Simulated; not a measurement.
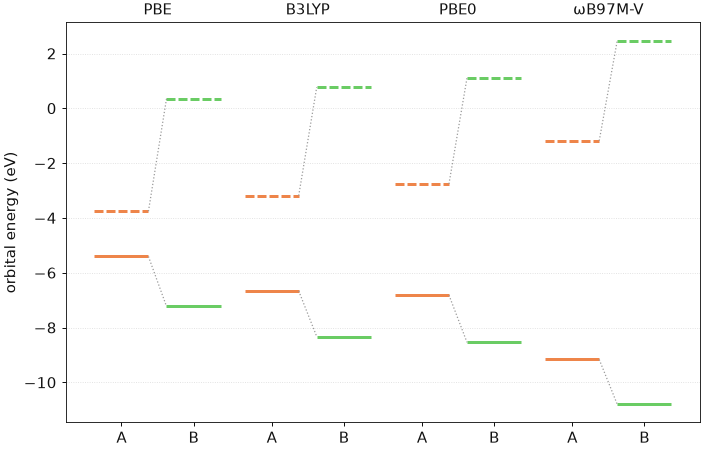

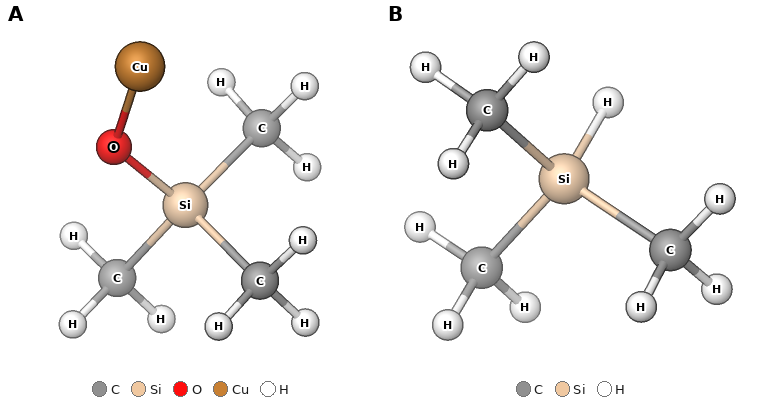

One change: A, C₃H₉CuOSi (SMILES C[Si](C)(C)[O][Cu]), becomes B, C₃H₁₀Si (SMILES C[SiH](C)C). CuO (bound through O) on Si is replaced by H. HOMO (solid) and LUMO (dashed) computed in def2-TZVPP at PBE0-D4/def2-TZVP geometries, both minima by their frequencies, gas phase. Empty levels above zero depend strongly on the basis.

Question: What does the change do to HOMO and LUMO?

Answer: PBE: the HOMO falls by 1.82 eV, the LUMO rises by 4.10 eV, and the separation goes from 1.65 to 7.56 eV. B3LYP: the HOMO falls by 1.67 eV, the LUMO rises by 3.96 eV, and the separation goes from 3.48 to 9.10 eV. PBE0: the HOMO falls by 1.72 eV, the LUMO rises by 3.86 eV, and the separation goes from 4.06 to 9.64 eV. ωB97M-V: the HOMO falls by 1.64 eV, the LUMO rises by 3.65 eV, and the separation goes from 7.98 to 13.27 eV.

Question: Do the functionals agree on the effect?

Answer: They agree on the direction for both levels; the HOMO shift lies between −1.82 and −1.64 eV and the LUMO shift between 3.65 and 4.10 eV, while the separations themselves differ by up to 6.3 eV between functionals.
